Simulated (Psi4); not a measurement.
Molecular dynamics of C2H6B (part 1 of 2)

The run: molecular dynamics of C2H6B, multiplicity 2. Method and program: PBE0/6-31G, UKS (Psi4 1.11).

The geometry comes from this level: PBE0-D4/def2-TZVP (4 decimals).

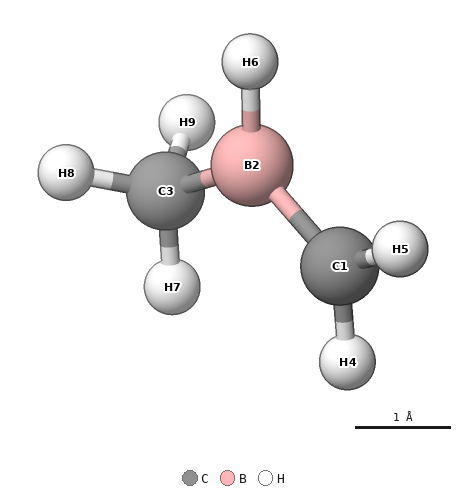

Figure 1. The structure as given in the input (ball-and-stick view, seen at a tilt; atoms are numbered from 1 in the order of the input).

The input (run_ase.py)
```python
import numpy as np
from ase.calculators.psi4 import Psi4
from ase.io import read
from ase import units
from ase.md.velocitydistribution import MaxwellBoltzmannDistribution, Stationary
from ase.md.verlet import VelocityVerlet

a = read('c2h6b.sdf')
calc = Psi4(atoms=a, method='pbe0', basis='6-31G', memory='1600MB', num_threads=1, charge=0, multiplicity=2, label='psi4-calc', reference='uks')
a.calc = calc

MaxwellBoltzmannDistribution(a, temperature_K=1000.0, rng=np.random.default_rng(424))
Stationary(a)
dyn = VelocityVerlet(a, 1.0 * units.fs)
def show():
    ep, ek = a.get_potential_energy(), a.get_kinetic_energy()
    print(f'step {dyn.nsteps:3d}  Epot {ep:14.6f}  Ekin {ek:9.6f}  Etot {ep + ek:14.6f} eV  T {a.get_temperature():7.1f} K')
dyn.attach(show)
dyn.run(40)
```

File c2h6b.sdf
```

     RDKit          3D

  9  8  0  0  0  0  0  0  0  0999 V2000
   -0.8401    0.7433   -1.0235 C   0  0  0  0  0  3  0  0  0  0  0  0
    0.1918    0.5408    0.0891 B   0  0  0  0  0  0  0  0  0  0  0  0
    0.5250   -0.8601    0.6918 C   0  0  0  0  0  0  0  0  0  0  0  0
   -1.4066   -0.0784   -1.4578 H   0  0  0  0  0  0  0  0  0  0  0  0
   -1.0745    1.7149   -1.4506 H   0  0  0  0  0  0  0  0  0  0  0  0
    0.7691    1.5066    0.5130 H   0  0  0  0  0  0  0  0  0  0  0  0
   -0.0365   -1.6953    0.2675 H   0  0  0  0  0  0  0  0  0  0  0  0
    1.5961   -1.0692    0.5764 H   0  0  0  0  0  0  0  0  0  0  0  0
    0.3642   -0.8492    1.7771 H   0  0  0  0  0  0  0  0  0  0  0  0
  2  1  1  0
  3  2  1  0
  4  1  1  0
  5  1  1  0
  6  2  1  0
  7  3  1  0
  8  3  1  0
  9  3  1  0
M  RAD  1   1   2
M  END
$$$$
```

Launch command:
```bash
python run_ase.py
```

What the program printed
```
gradient() will perform analytic gradient computation.

   => Loading Basis Set <=

    Name: 6-31G
    Role: ORBITAL
    Keyword: BASIS

         ---------------------------------------------------------
                                   SCF
                              UKS Reference
                        1 Threads,   1525 MiB Core
         ---------------------------------------------------------

  ==> Geometry <==

    Molecular point group: c1
    Full point group: C1

    Geometry (in Angstrom), charge = 0, multiplicity = 2:

       Center              X                  Y                   Z               Mass
    ------------   -----------------  -----------------  -----------------  -----------------
         C           -1.103301027912     0.629851475393    -0.593646239550    12.000000000000
         B            0.330640933246     0.412813448213     0.001051513435    11.009305360000
         C            0.794633236512    -0.914491061199     0.537470444463    12.000000000000
         H           -1.945312856886    -0.197823642022    -0.940037844191     1.007825032230
         H           -1.574868430419     1.601976844775    -0.751466120554     1.007825032230
         H            1.020263036172     1.315272644041     0.268158744650     1.007825032230
         H            0.651007224451    -1.720902896831    -0.202301941910     1.007825032230
         H            1.825416770743    -1.057058876894     0.924954090188     1.007825032230
         H            0.086884721684    -1.061811596010     1.358082090108     1.007825032230

  Running in c1 symmetry.

  Rotational constants: A =      1.37554  B =      0.27081  C =      0.23696 [cm^-1]
  Rotational constants: A =  41237.56441  B =   8118.67048  C =   7103.98233 [MHz]
  Nuclear repulsion =   60.548894515983356

  Charge       = 0
  Multiplicity = 2
  Electrons    = 23
  Nalpha       = 12
  Nbeta        = 11

  ==> Algorithm <==

  SCF Algorithm Type is DF.
  DIIS enabled.
  MOM disabled.
  Fractional occupation disabled.
  Guess Type is SAD.
  Energy threshold   = 1.00e-08
  Density threshold  = 1.00e-08
  Integral threshold = 1.00e-12

  ==> Primary Basis <==

  Basis Set: 6-31G
    Blend: 6-31G
    Number of shells: 27
    Number of basis functions: 39
    Number of Cartesian functions: 39
    Spherical Harmonics?: false
    Max angular momentum: 1

  ==> DFT Potential <==

   => LibXC <=

    Version 7.1.2

   => Composite Functional: PBE0 <=

    PBE0 Hyb-GGA Exchange-Correlation Functional

    Deriv               =              1
    GGA                 =           TRUE
    Meta                =          FALSE

    Exchange Hybrid     =           TRUE
    MP2 Hybrid          =          FALSE

   => Exchange Functionals <=

    0.7500   Perdew, Burke & Ernzerhof

   => Exact (HF) Exchange <=

    0.2500               HF

   => Correlation Functionals <=

    1.0000   Perdew, Burke & Ernzerhof

   => LibXC Density Thresholds  <==

    XC_HYB_GGA_XC_PBEH:  1.00E-15

   => Molecular Quadrature <=

    Radial Scheme          =       TREUTLER
    Pruning Scheme         =           NONE
    Nuclear Scheme         =       TREUTLER

    Blocking Scheme        =         OCTREE
    BS radius alpha        =              1
    Pruning alpha          =              1
    Radial Points          =             75
    Spherical Points       =            302
    Total Points           =         193997
    Total Blocks           =           1479
    Max Points             =            256
    Max Functions          =             39
    Weights Tolerance      =       1.00E-15

   => Loading Basis Set <=

    Name: (6-31G AUX)
    Role: JKFIT
    Keyword: DF_BASIS_SCF

  ==> Integral Setup <==

  DFHelper Memory: AOs need 0.006 GiB; user supplied 0.916 GiB.
  SCF_SUBTYPE=INCORE selected. In-core MEM_DF algorithm will be used.
  Using in-core AOs.

  ==> MemDFJK: Density-Fitted J/K Matrices <==

    J tasked:                   Yes
    K tasked:                   Yes
    wK tasked:                   No
    Memory [MiB]:               937
    Algorithm:                 Core
    Schwarz Cutoff:           1E-12
    Mask sparsity (%):       0.1315
    Fitting Condition:        1E-10

   => Auxiliary Basis Set <=

  Basis Set: (6-31G AUX)
    Blend: CC-PVDZ-JKFIT
    Number of shells: 126
    Number of basis functions: 393
    Number of Cartesian functions: 393
    Spherical Harmonics?: false
    Max angular momentum: 3

  Cached 100.0% of DFT collocation blocks in 0.202 [GiB].

  Minimum eigenvalue in the overlap matrix is 8.8246008557E-03.
  Reciprocal condition number of the overlap matrix is 1.8053754602E-03.
    Using symmetric orthogonalization.

  ==> Pre-Iterations <==

  SCF Guess: Superposition of Atomic Densities via on-the-fly atomic UHF (no occupation information).

   -------------------------
    Irrep   Nso     Nmo
   -------------------------
     A         39      39
   -------------------------
    Total      39      39
   -------------------------

  ==> Iterations <==

                           Total Energy        Delta E     RMS |[F,P]|

   @DF-UKS iter SAD:  -103.68256633920079   -1.03683e+02   0.00000e+00
   @DF-UKS iter   1:  -104.21589174663748   -5.33325e-01   1.55577e-02 ADIIS/DIIS
   @DF-UKS iter   2:  -104.21966880257284   -3.77706e-03   1.51524e-02 ADIIS/DIIS
   @DF-UKS iter   3:  -104.42820803303651   -2.08539e-01   6.02905e-04 ADIIS/DIIS
   @DF-UKS iter   4:  -104.42851390342209   -3.05870e-04   3.31197e-04 ADIIS/DIIS
   @DF-UKS iter   5:  -104.42862489773391   -1.10994e-04   7.37266e-05 DIIS
   @DF-UKS iter   6:  -104.42863449097271   -9.59324e-06   4.28341e-05 DIIS
   @DF-UKS iter   7:  -104.42863740659602   -2.91562e-06   1.10110e-05 DIIS
   @DF-UKS iter   8:  -104.42863763550761   -2.28912e-07   2.19508e-06 DIIS
   @DF-UKS iter   9:  -104.42863764787492   -1.23673e-08   6.09587e-07 DIIS
   @DF-UKS iter  10:  -104.42863764872462   -8.49695e-10   1.17180e-07 DIIS
   @DF-UKS iter  11:  -104.42863764875760   -3.29834e-11   2.30580e-08 DIIS
   @DF-UKS iter  12:  -104.42863764875896   -1.36424e-12   5.40198e-09 DIIS
  Energy and wave function converged.

  ==> Post-Iterations <==

   Electrons on quadrature grid:
      Nalpha   =   11.9999894312 ; deviation = -1.057e-05
      Nbeta    =   10.9999919620 ; deviation = -8.038e-06
      Ntotal   =   22.9999813932 ; deviation = -1.861e-05

   @Spin Contamination Metric:   3.174555110E-03
   @S^2 Expected:                7.500000000E-01
   @S^2 Observed:                7.531745551E-01
   @S   Expected:                5.000000000E-01
   @S   Observed:                5.000000000E-01

    Orbital Energies [Eh]
    ---------------------

    Alpha Occupied:

       1A    -10.257663     2A    -10.191508     3A     -6.766440
       4A     -0.732156     5A     -0.687619     6A     -0.485201
       7A     -0.433833     8A     -0.418165     9A     -0.391826
      10A     -0.355931    11A     -0.306067    12A     -0.265498

    Alpha Virtual:

      13A      0.014911    14A      0.106281    15A      0.133060
      16A      0.146735    17A      0.188521    18A      0.193315
      19A      0.247024    20A      0.293199    21A      0.329057
      22A      0.473020    23A      0.488785    24A      0.498143
      25A      0.543476    26A      0.590923    27A      0.637616
      28A      0.669480    29A      0.785596    30A      0.812169
      31A      0.849966    32A      0.934595    33A      0.953531
      34A      0.965997    35A      0.987718    36A      0.998407
      37A      1.063536    38A      1.132093    39A      1.315150

    Beta Occupied:

       1A    -10.244535     2A    -10.191442     3A     -6.765399
       4A     -0.724145     5A     -0.650172     6A     -0.476887
       7A     -0.428954     8A     -0.412906     9A     -0.385152
      10A     -0.347649    11A     -0.304577

    Beta Virtual:

      12A     -0.100902    13A      0.056844    14A      0.118703
      15A      0.135321    16A      0.150120    17A      0.192958
      18A      0.197778    19A      0.256785    20A      0.296695
      21A      0.336053    22A      0.475574    23A      0.497047
      24A      0.508292    25A      0.556172    26A      0.641044
      27A      0.650308    28A      0.686867    29A      0.790516
      30A      0.816304    31A      0.854844    32A      0.940879
      33A      0.956539    34A      0.970395    35A      0.990888
      36A      1.006932    37A      1.067202    38A      1.151211
      39A      1.318287

    Final Occupation by Irrep:
              A
    DOCC [    11 ]
    SOCC [     1 ]
    NA   [    12 ]
    NB   [    11 ]

  @DF-UKS Final Energy:  -104.42863764875896

   => Energetics <=

    Nuclear Repulsion Energy =             60.5488945159833563
    One-Electron Energy =                -258.5344046081928582
    Two-Electron Energy =                 106.4175084490126437
    DFT Exchange-Correlation Energy =     -12.8606360055621156
    Empirical Dispersion Energy =           0.0000000000000000
    VV10 Nonlocal Energy =                  0.0000000000000000
    Total Energy =                       -104.4286376487589649

  UHF NO Occupations:
  HONO-2 :   10  A 1.9995723
  HONO-1 :   11  A 1.9990389
  HONO-0 :   12  A 1.0000000
  LUNO+0 :   13  A 0.0009611
  LUNO+1 :   14  A 0.0004277
  LUNO+2 :   15  A 0.0001370
  LUNO+3 :   16  A 0.0000334

Computation Completed

Properties will be evaluated at   0.000000,   0.000000,   0.000000 [a0]

Properties computed using the SCF density matrix

 Multipole Moments:

 ------------------------------------------------------------------------------------
     Multipole            Electronic (a.u.)      Nuclear  (a.u.)        Total (a.u.)
 ------------------------------------------------------------------------------------

 L = 1.  Multiply by 2.5417464519 to convert [e a0] to [Debye]
 Dipole X            :         -0.0377623           -0.2558909           -0.2936531
 Dipole Y            :          1.2976918           -1.4439734           -0.1462816
 Dipole Z            :         -0.6767157            0.6152794           -0.0614363
 Magnitude           :                                                    0.3337737

 ------------------------------------------------------------------------------------

	total time  =          4 seconds =       0.07 minutes

         ------------------------------------------------------------
                                   SCF GRAD
         ------------------------------------------------------------

  ==> Geometry <==

    Molecular point group: c1
    Full point group: C1

    Geometry (in Angstrom), charge = 0, multiplicity = 2:

       Center              X                  Y                   Z               Mass
    ------------   -----------------  -----------------  -----------------  -----------------
         C           -1.103301027912     0.629851475393    -0.593646239550    12.000000000000
         B            0.330640933246     0.412813448213     0.001051513435    11.009305360000
         C            0.794633236512    -0.914491061199     0.537470444463    12.000000000000
         H           -1.945312856886    -0.197823642022    -0.940037844191     1.007825032230
         H           -1.574868430419     1.601976844775    -0.751466120554     1.007825032230
         H            1.020263036172     1.315272644041     0.268158744650     1.007825032230
         H            0.651007224451    -1.720902896831    -0.202301941910     1.007825032230
         H            1.825416770743    -1.057058876894     0.924954090188     1.007825032230
         H            0.086884721684    -1.061811596010     1.358082090108     1.007825032230

  Nuclear repulsion =   60.548894515983356

  ==> Basis Set <==

  Basis Set: 6-31G
    Blend: 6-31G
    Number of shells: 27
    Number of basis functions: 39
    Number of Cartesian functions: 39
    Spherical Harmonics?: false
    Max angular momentum: 1

  ==> DFJKGrad: Density-Fitted SCF Gradients <==

    Gradient:                    1
    J tasked:                  Yes
    K tasked:                  Yes
    wK tasked:                  No
    Integrals threads:           1
    Memory [MiB]:             1144
    Schwarz Cutoff:          1E-12
    Fitting Condition:       1E-10

   => Auxiliary Basis Set <=

  Basis Set: (6-31G AUX)
    Blend: CC-PVDZ-JKFIT
    Number of shells: 126
    Number of basis functions: 393
    Number of Cartesian functions: 393
    Spherical Harmonics?: false
    Max angular momentum: 3

  ==> DFT Potential <==

   => LibXC <=

    Version 7.1.2

   => Composite Functional: PBE0 <=

    PBE0 Hyb-GGA Exchange-Correlation Functional

    Deriv               =              1
    GGA                 =           TRUE
    Meta                =          FALSE

    Exchange Hybrid     =           TRUE
    MP2 Hybrid          =          FALSE

   => Exchange Functionals <=

    0.7500   Perdew, Burke & Ernzerhof

   => Exact (HF) Exchange <=

    0.2500               HF

   => Correlation Functionals <=

    1.0000   Perdew, Burke & Ernzerhof

   => LibXC Density Thresholds  <==

    XC_HYB_GGA_XC_PBEH:  1.00E-15

   => Molecular Quadrature <=

    Radial Scheme          =       TREUTLER
    Pruning Scheme         =           NONE
    Nuclear Scheme         =       TREUTLER

    Blocking Scheme        =         OCTREE
    BS radius alpha        =              1
    Pruning alpha          =              1
    Radial Points          =             75
    Spherical Points       =            302
    Total Points           =         193997
    Total Blocks           =           1479
    Max Points             =            256
    Max Functions          =             39
    Weights Tolerance      =       1.00E-15

  -Total Gradient:
     Atom            X                  Y                   Z
    ------   -----------------  -----------------  -----------------
       1        0.036784516197     0.034923369563     0.018057286561
       2        0.023323290281    -0.017033683406     0.006995782115
       3       -0.017210426410     0.038707495816     0.003099523482
       4       -0.049871129495    -0.032567984138    -0.020255827293
       5       -0.007032025867    -0.004289105250    -0.001751063499
       6       -0.004783026846    -0.022133077935     0.003868205380
       7        0.006149560942     0.002253982238    -0.005984052933
       8        0.010280241972    -0.010764643248     0.002654101579
       9        0.002367645922     0.010896226845    -0.006697985907

	total time  =          1 seconds =       0.02 minutes
```

Standard output
```
step   0  Epot   -2842.212878  Ekin  1.500049  Etot   -2840.712829 eV  T  1289.4 K
step   1  Epot   -2841.926524  Ekin  1.242442  Etot   -2840.684082 eV  T  1068.0 K
step   2  Epot   -2841.426068  Ekin  0.785168  Etot   -2840.640900 eV  T   674.9 K
step   3  Epot   -2841.297984  Ekin  0.645220  Etot   -2840.652764 eV  T   554.6 K
step   4  Epot   -2841.429048  Ekin  0.759459  Etot   -2840.669589 eV  T   652.8 K
step   5  Epot   -2841.545341  Ekin  0.876706  Etot   -2840.668636 eV  T   753.6 K
step   6  Epot   -2841.607354  Ekin  0.934192  Etot   -2840.673162 eV  T   803.0 K
step   7  Epot   -2841.545944  Ekin  0.861511  Etot   -2840.684433 eV  T   740.5 K
step   8  Epot   -2841.262874  Ekin  0.593561  Etot   -2840.669312 eV  T   510.2 K
step   9  Epot   -2841.089825  Ekin  0.462522  Etot   -2840.627304 eV  T   397.6 K
step  10  Epot   -2841.520687  Ekin  0.837861  Etot   -2840.682826 eV  T   720.2 K
step  11  Epot   -2841.857843  Ekin  1.144794  Etot   -2840.713048 eV  T   984.1 K
step  12  Epot   -2841.612247  Ekin  0.937618  Etot   -2840.674629 eV  T   806.0 K
step  13  Epot   -2841.281618  Ekin  0.637365  Etot   -2840.644253 eV  T   547.9 K
step  14  Epot   -2841.279714  Ekin  0.616379  Etot   -2840.663335 eV  T   529.8 K
step  15  Epot   -2841.382527  Ekin  0.714173  Etot   -2840.668354 eV  T   613.9 K
step  16  Epot   -2841.467215  Ekin  0.804292  Etot   -2840.662923 eV  T   691.4 K
step  17  Epot   -2841.580744  Ekin  0.914519  Etot   -2840.666225 eV  T   786.1 K
step  18  Epot   -2841.673373  Ekin  0.993813  Etot   -2840.679560 eV  T   854.3 K
step  19  Epot   -2841.586724  Ekin  0.905476  Etot   -2840.681248 eV  T   778.3 K
step  20  Epot   -2841.399704  Ekin  0.756412  Etot   -2840.643292 eV  T   650.2 K
step  21  Epot   -2841.608218  Ekin  0.939713  Etot   -2840.668505 eV  T   807.8 K
step  22  Epot   -2841.889190  Ekin  1.178601  Etot   -2840.710589 eV  T  1013.1 K
step  23  Epot   -2841.691268  Ekin  1.020560  Etot   -2840.670708 eV  T   877.3 K
step  24  Epot   -2841.471795  Ekin  0.816778  Etot   -2840.655016 eV  T   702.1 K
step  25  Epot   -2841.451708  Ekin  0.777786  Etot   -2840.673922 eV  T   668.6 K
step  26  Epot   -2841.384771  Ekin  0.718265  Etot   -2840.666506 eV  T   617.4 K
step  27  Epot   -2841.326952  Ekin  0.672340  Etot   -2840.654611 eV  T   577.9 K
step  28  Epot   -2841.434272  Ekin  0.775569  Etot   -2840.658703 eV  T   666.7 K
step  29  Epot   -2841.644242  Ekin  0.964206  Etot   -2840.680036 eV  T   828.8 K
step  30  Epot   -2841.670027  Ekin  0.976565  Etot   -2840.693462 eV  T   839.4 K
step  31  Epot   -2841.431707  Ekin  0.779334  Etot   -2840.652373 eV  T   669.9 K
step  32  Epot   -2841.492897  Ekin  0.827547  Etot   -2840.665351 eV  T   711.4 K
step  33  Epot   -2841.715461  Ekin  1.016457  Etot   -2840.699004 eV  T   873.7 K
step  34  Epot   -2841.650214  Ekin  0.980502  Etot   -2840.669713 eV  T   842.8 K
step  35  Epot   -2841.558172  Ekin  0.883569  Etot   -2840.674602 eV  T   759.5 K
step  36  Epot   -2841.401333  Ekin  0.730503  Etot   -2840.670830 eV  T   627.9 K
step  37  Epot   -2841.205784  Ekin  0.551507  Etot   -2840.654276 eV  T   474.1 K
step  38  Epot   -2841.186212  Ekin  0.536314  Etot   -2840.649899 eV  T   461.0 K
step  39  Epot   -2841.401408  Ekin  0.737845  Etot   -2840.663563 eV  T   634.2 K
step  40  Epot   -2841.647971  Ekin  0.960960  Etot   -2840.687011 eV  T   826.0 K
```

Time and hardware: the Psi4 run behind this (9 atoms in its input) took 3.2 min of wall time on one thread of Intel Xeon 6975P-C (Granite Rapids). The host was shared with other jobs.
